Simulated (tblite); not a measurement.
```xyz
18
charge 0, multiplicity 1
C     2.2079    0.8834   -0.3124
Si    1.6407   -0.9174   -0.1996
Br    2.1131   -1.6191    1.8722
C    -0.2352   -1.1190   -0.4332
C    -1.0370   -0.2709    0.5272
C    -1.3639    1.1486    0.1790
C    -2.4470    0.1110    0.1931
H     3.2771    0.9702   -0.1376
H     1.9983    1.3012   -1.2926
H     1.7022    1.4995    0.4274
H     2.4003   -1.8162   -1.0653
H    -0.5047   -0.8582   -1.4578
H    -0.5085   -2.1689   -0.2967
H    -0.8311   -0.4824    1.5706
H    -1.0399    1.5263   -0.7802
H    -1.3533    1.8928    0.9611
H    -3.1769    0.1392    0.9875
H    -2.8509   -0.2138   -0.7543
```

Work out the structure from the coordinates.

Formula C5H11BrSi. SMILES: `C[Si@@H](Br)CC1CC1`. Independent rings (smallest set): 1 of 3 members. Among its groups: Si–H bond. This geometry has C1 symmetry. Coordination, clear cases only: 2 C tetrahedral; 1 Si tetrahedral.

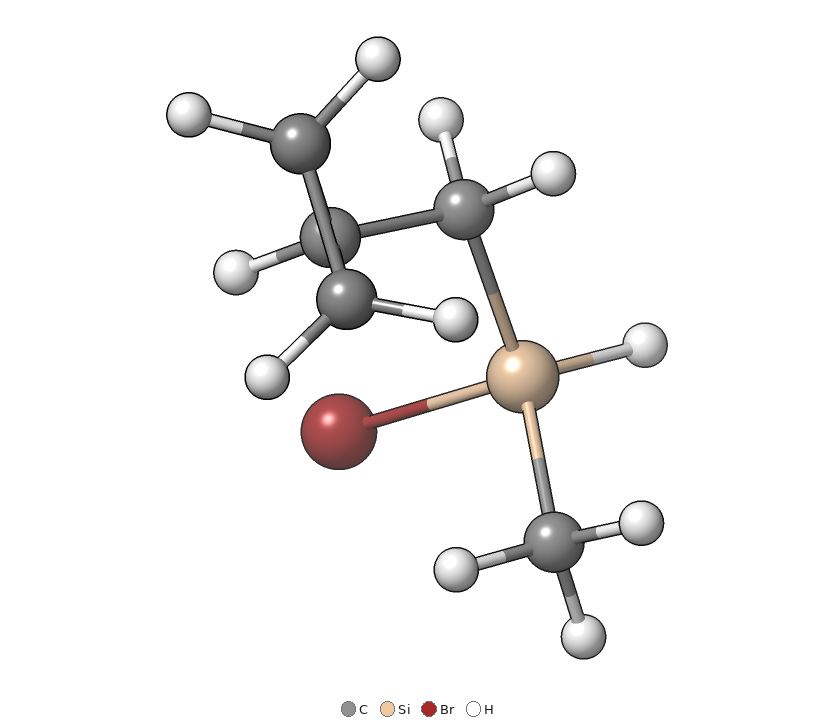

Figure made from data computed with tblite.

The GFN2-xTB harmonic vibrations run behind this (18 atoms in its input) took 0.78 s of wall time on one thread of Arm Neoverse V1, with a peak memory of 0.18 GiB. The host was shared with other jobs, which can slow a run.
